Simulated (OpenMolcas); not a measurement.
# Excited-state calculation, with input and output: S$_{2}$F$_{2}$ (part 1 of 3)

S$_{2}$F$_{2}$ (Thio-thionyl fluoride), computed with CASPT2/ANO-RCC-VDZP, DKH2 (OpenMolcas 26.06).

The geometry comes from this level: PBE0-D4/def2-TZVP.

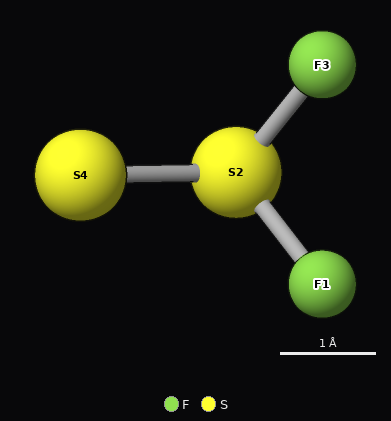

*The input geometry (ball-and-stick view, seen at a tilt; atoms are numbered from 1 in the order of the input).*

Bond lengths as drawn: F–S 1.61 Å and S–S 1.86 Å.

Key numbers

| quantity | value |
| --- | --- |
| outcome | converged |
| total energy | −996.974682 hartree |
| CASSCF energy | −996.320947 hartree |
| basis functions | 64 |
| hardware | 1 thread of Arm Neoverse V2, 24 GiB of memory available, shared host |
| wall time | 5.4 s |
| peak memory | 0.086 GiB |

Remarks

Settings chosen away from the usual ones: rsolver set to Tight (from default).

Input file
```
&GATEWAY
  Coord
  4
  angstrom
  F        0.734930       0.336790       1.199050
  S       -0.480890      -0.090070       0.240730
  F        0.313460      -1.382440      -0.286190
  S       -0.567510       1.135710      -1.153590
  Basis = ANO-RCC-VDZP
  Group = NoSym
  RICD

&SEWARD

&RASSCF
  FileOrb = $CurrDir/step2.RasOrb
  Spin = 1
  Nactel = 4 0 0
  Inactive = 23
  Ras2 = 4
  CIRoot = 3 3 1
  Tight = 1e-8 1e-5
  OrbListing = NoCore
  OrbAppear = Compact

&CASPT2
  Multistate = all
  IPEA = 0
  Shift = 0.2
```

Command:
```bash
export MOLCAS_MEM=1860
pymolcas step6.inp > step6.log
```

Output
```
--- Start Module: gateway ---

                                              &GATEWAY

                       available to each process: 1.9 GB of memory, 1 thread

++    Symmetry information:
      ---------------------

                    Character Table for C1

                             E
                    a        1  x, y, xy, Rz, z, xz, Ry, yz, Rx, I
--

++    Basis set information:
      ----------------------

      Basis set label: F.ANO-RCC...3S2P1D.

      Electronic valence basis set:
      ------------------
      Associated Effective Charge   9.000000 au
      Associated Actual Charge      9.000000 au
      Nuclear Model: Point charge

      Shell  nPrim  nBasis  Cartesian Spherical Contaminant
         s      14       3        X
         p       9       2        X
         d       4       1                 X

      Basis set label: S.ANO-RCC...4S3P1D.

      Electronic valence basis set:
      ------------------
      Associated Effective Charge  16.000000 au
      Associated Actual Charge     16.000000 au
      Nuclear Model: Point charge

      Shell  nPrim  nBasis  Cartesian Spherical Contaminant
         s      17       4        X
         p      12       3        X
         d       5       1                 X

      Basis set label: F.ANO-RCC...3S2P1D.

      Electronic valence basis set:
      ------------------
      Associated Effective Charge   9.000000 au
      Associated Actual Charge      9.000000 au
      Nuclear Model: Point charge

      Shell  nPrim  nBasis  Cartesian Spherical Contaminant
         s      14       3        X
         p       9       2        X
         d       4       1                 X

      Basis set label: S.ANO-RCC...4S3P1D.

      Electronic valence basis set:
      ------------------
      Associated Effective Charge  16.000000 au
      Associated Actual Charge     16.000000 au
      Nuclear Model: Point charge

      Shell  nPrim  nBasis  Cartesian Spherical Contaminant
         s      17       4        X
         p      12       3        X
         d       5       1                 X
--

++    Molecular structure info:
      -------------------------

                    ************************************************
                    **** Cartesian Coordinates / bohr, angstrom ****
                    ************************************************

     Center  Label                x              y              z                     x              y              z
        1      F1               1.388816       0.636441       2.265876              0.734930       0.336790       1.199050
        2      S2              -0.908750      -0.170208       0.454914             -0.480890      -0.090070       0.240730
        3      F3               0.592354      -2.612433      -0.540821              0.313460      -1.382440      -0.286190
        4      S4              -1.072438       2.146181      -2.179969             -0.567510       1.135710      -1.153590

                    ***************************************
                    *    InterNuclear Distances / bohr    *
                    ***************************************

               1 F1            2 S2            3 F3            4 S4
    1 F1       0.000000
    2 S2       3.034647        0.000000
    3 F3       4.366587        3.034677        0.000000
    4 S4       5.301191        3.512130        5.301202        0.000000

                    *******************************************
                    *    InterNuclear Distances / angstrom    *
                    *******************************************

               1 F1            2 S2            3 F3            4 S4
    1 F1       0.000000
    2 S2       1.605866        0.000000
    3 F3       2.310698        1.605882        0.000000
    4 S4       2.805270        1.858539        2.805275        0.000000
--

            Nuclear Potential Energy            240.67104165 au

--- Stop Module: gateway /rc=_RC_ALL_IS_WELL_ ---

--- Start Module: seward ---

                                              &SEWARD

                       available to each process: 1.9 GB of memory, 1 thread

               SEWARD will generate:
                  Multipole Moment integrals up to order  2
                  Kinetic Energy integrals
                  Nuclear Attraction integrals (point charge)
                  One-Electron Hamiltonian integrals
                  Velocity integrals
                  Relativistic Douglas-Kroll-Hess integrals:
                    - Parametrization         : EXP
                    - DKH order of Hamiltonian: 2
                    - DKH order of Properties : 0
                         - multipole moment operators
                         - electric potential operators
                         - contact operators
                  Orbital angular momentum around ( -0.2521   0.2515  -0.2195 )
                  Velocity quadrupole around ( -0.2521   0.2515  -0.2195 )
                  Atomic mean-field integrals
                  RI decomposed two-electron repulsion integrals stored Cholesky style
                   - acCD auxiliary basis
                   - CD Threshold:   1.00E-04

                   Integrals are discarded if absolute value <: 1.00E-14
                   Integral cutoff threshold is set to       <: 1.00E-16

            Nuclear Potential Energy            240.67104165 au

      Basis set specifications :
      Symmetry species         a
      Basis functions           64

--- Stop Module: seward /rc=_RC_ALL_IS_WELL_ ---
--- Module seward spent 1 second ---

--- Start Module: rasscf ---

                                              &RASSCF

                       available to each process: 1.9 GB of memory, 1 thread

      Header of the ONEINT file:
      --------------------------

      OrdInt status: non-squared

      Cartesian coordinates in angstrom:
      -----------------------------------------------------
      No.  Label        X            Y            Z
      -----------------------------------------------------
       1   F1         0.73493000   0.33679000   1.19905000
       2   S2        -0.48089000  -0.09007000   0.24073000
       3   F3         0.31346000  -1.38244000  -0.28619000
       4   S4        -0.56751000   1.13571000  -1.15359000
      -----------------------------------------------------
      Nuclear repulsion energy =  240.67104165

++    Wave function specifications:
      -----------------------------

      Number of closed shell electrons          46
      Number of electrons in active shells       4
      Max number of holes in RAS1 space          0
      Max nr of electrons in RAS3 space          0
      Number of inactive orbitals               23
      Number of active orbitals                  4
      Number of secondary orbitals              37
      Spin quantum number                      0.0
      State symmetry                             1
--

++    Orbital specifications:
      -----------------------

      Symmetry species                           1
                                                 a
      Frozen orbitals                            0
      Inactive orbitals                         23
      Active orbitals                            4
      RAS1 orbitals                              0
      RAS2 orbitals                              4
      RAS3 orbitals                              0
      Secondary orbitals                        37
      Deleted orbitals                           0
      Number of basis functions                 64
--

++    CI expansion specifications:
      ----------------------------

      Number of CSFs                            20
      Number of spin combinations               21
      Number of determinants                    36
      Number of root(s) required                 3
      Root chosen for geometry opt.              3
      CI roots used                              1     2     3
      weights                                0.333 0.333 0.333
      highest root included in the CI            3
      max. size of the explicit Hamiltonian     20
--

++    Optimization specifications:
      ----------------------------

      RASSCF algorithm: LK RI/DF
      Maximum number of macro iterations       200
      Maximum number of SX iterations          100
      Threshold for RASSCF energy            1.000E-08
      Threshold for max MO rotation          1.000E-01
      Threshold for max BLB element          1.000E-04
      Level shift parameter                  5.000E-01
      Make Quasi-Newton update
--

      The MO-coefficients are taken from the file:
      step2.RasOrb
      Title: RASSCF average (pseudo-natural) orbitals

      Total molecular charge    0.00

      ************************************************************************************************************************
      *                                            Wave function control section                                             *
      ************************************************************************************************************************

                                         RASSCF iterations: Energy and convergence statistics
                                         ----------------------------------------------------

          iter iter root      energy       change     param      element    value   shift minimum  type update hh:mm:ss
 Nr of preliminary CI iterations:   1
        1   1    3    0  -996.20018006    0.00E+00  -1.69E-05   17  26 1  4.33E-06   0.26   0.00    SX    NO    0:00:00
        2   1    3    0  -996.20018006   -3.79E-10   1.03E-05   23  27 1  2.34E-06   0.26   0.00    SX    NO    0:00:00
        3   1    3    0  -996.20018006   -1.17E-10   7.97E-06   23  27 1  1.60E-06   0.26   0.00    SX    NO    0:00:00
        4   1    3    0  -996.20018007   -4.96E-11   6.19E-06   23  27 1  1.17E-06   0.26   0.00    SX    NO    0:00:00
      Convergence after  4 iterations
        5   1    3    0  -996.20018007   -2.76E-11   6.19E-06   23  27 1  7.94E-07   0.26   0.00    SX    NO    0:00:00

      ************************************************************************************************************************
                                                      Wave function printout:
                       occupation of active orbitals, and spin coupling of open shells (u,d: Spin up or down)
      ************************************************************************************************************************

      Note: transformation to natural orbitals
      has been made, which may change the order of the CSFs.

      printout of CI-coefficients larger than  0.05 for root  1
      energy=    -996.320947
      conf/sym  1111     Coeff  Weight
             1  2200  -0.94090 0.88529
             3  2u0d  -0.12096 0.01463
             4  u2d0  -0.27486 0.07555
             8  2002   0.06999 0.00490
            10  udud   0.07248 0.00525
            12  0220   0.08903 0.00793
            15  uudd  -0.07808 0.00610

      printout of CI-coefficients larger than  0.05 for root  2
      energy=    -996.164817
      conf/sym  1111     Coeff  Weight
             2  2ud0  -0.98976 0.97962
             7  20ud   0.11365 0.01292
             9  ud20   0.08465 0.00716

      printout of CI-coefficients larger than  0.05 for root  3
      energy=    -996.114777
      conf/sym  1111     Coeff  Weight
             1  2200   0.15095 0.02279
             3  2u0d   0.60366 0.36440
             4  u2d0  -0.76985 0.59268
             8  2002  -0.10746 0.01155
            12  0220   0.08591 0.00738

      Natural orbitals and occupation numbers for root  1
      sym 1:   1.950037   1.969793   0.050136   0.030034

      Natural orbitals and occupation numbers for root  2
      sym 1:   1.999355   0.999744   1.000185   0.000716

      Natural orbitals and occupation numbers for root  3
      sym 1:   1.454075   1.611294   0.545929   0.388703

      ************************************************************************************************************************
      *                                                    Final results                                                     *
      ************************************************************************************************************************

++    Final optimization conditions:
      ------------------------------

      Average CI energy                            -996.20018007
      RASSCF energy for state  3                   -996.11477673
      Super-CI energy                                -0.00000000
      RASSCF energy change                           -0.00000000
      Max change in MO coefficients              -4.186E-06
      Max non-diagonal density matrix element     6.193E-06
      Maximum BLB matrix element                  7.936E-07
      (orbital pair  23,  27 in symmetry   1)
      Norm of electronic gradient            5.990E-02
--

      Final state energy(ies):
      ------------------------

::    RASSCF root number  1 Total energy:   -996.32094688
::    RASSCF root number  2 Total energy:   -996.16481659
::    RASSCF root number  3 Total energy:   -996.11477673

++    Molecular orbitals:
      -------------------

      Pseudonatural active orbitals and approximate occupation numbers

      MOLECULAR ORBITALS FOR SYMMETRY SPECIES 1: a

      INDEX  ENERGY  OCCUPATION COEFFICIENTS ...
          1  -92.4634    2.0000
                15 S2     1s     ( 1.0000)
          2  -92.3195    2.0000
                47 S4     1s     ( 1.0000)
          3  -26.3394    2.0000
                 1 F1     1s     (-0.8160)  33 F3     1s     ( 0.5780)
          4  -26.3394    2.0000
                 1 F1     1s     ( 0.5780)  33 F3     1s     ( 0.8160)
          5   -9.2071    2.0000
                16 S2     2s     ( 1.0000)
          6   -9.0854    2.0000
                48 S4     2s     ( 1.0000)
          7   -6.8383    2.0000
                19 S2     2px    ( 0.5650)  22 S2     2py    (-0.6143)  25 S2     2pz    ( 0.5509)
          8   -6.8371    2.0000
                19 S2     2px    ( 0.1824)  22 S2     2py    ( 0.7441)  25 S2     2pz    ( 0.6427)
          9   -6.8342    2.0000
                19 S2     2px    ( 0.8045)  22 S2     2py    ( 0.2626)  25 S2     2pz    (-0.5323)
         10   -6.7171    2.0000
                54 S4     2py    (-0.6583)  57 S4     2pz    ( 0.7519)
         11   -6.7135    2.0000
                51 S4     2px    ( 0.9826)  54 S4     2py    (-0.1143)  57 S4     2pz    (-0.1465)
         12   -6.7126    2.0000
                51 S4     2px    ( 0.1824)  54 S4     2py    ( 0.7440)  57 S4     2pz    ( 0.6428)
         13   -1.6786    2.0000
                 2 F1     2s     ( 0.6273)  17 S2     3s     ( 0.1697)  34 F3     2s     ( 0.6272)
         14   -1.6255    2.0000
                 2 F1     2s     ( 0.6701)  34 F3     2s     (-0.6702)
         15   -1.1512    2.0000
                 2 F1     2s     ( 0.2136)  17 S2     3s     (-0.5324)  23 S2     3py    (-0.1102)  26 S2     3pz    ( 0.1209)
                34 F3     2s     ( 0.2136)  38 F3     2py    (-0.1114)  49 S4     3s     (-0.5193)  58 S4     3pz    (-0.1093)
```
